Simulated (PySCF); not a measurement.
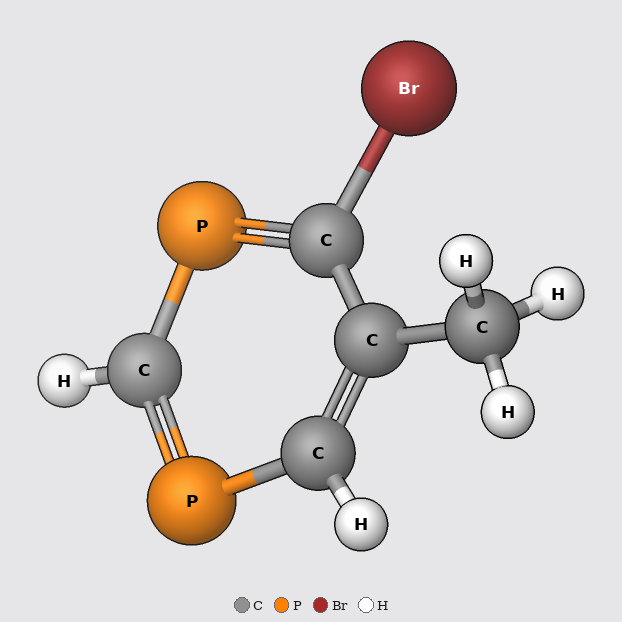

The geometry was computed by an optimisation with GFN2-xTB. No frequency run is at hand to confirm it as a minimum. Level of theory: B3LYP/def2-SVPD, gas phase (PySCF 2.14.0). Excitations: vertical, linear response.

Computed properties:

The species is C₅H₅BrP₂ (`Cc1cpcpc1Br`).
- dipole moment: 1.52 D
- HOMO energy (Kohn–Sham orbital): −6.86 eV
- LUMO energy (Kohn–Sham orbital): −2.42 eV
- HOMO–LUMO gap: 4.44 eV
- mean static polarisability: 131.9 bohr³
- lowest vertical singlet excitation: 3.93 eV
- its oscillator strength: 0.018
- brightest of the 8 lowest singlets: 5.11 eV
- its oscillator strength: 0.21

The geometry is semi-empirical. Around Br, P such bond lengths and angles can be off by a tenth of an ångström or more and by several degrees, and values that hang on the shape move with them.

Time and hardware: the TDDFT B3LYP/def2-SVPD run behind this (13 atoms in its input) took 2 min on one thread (processor not recorded).
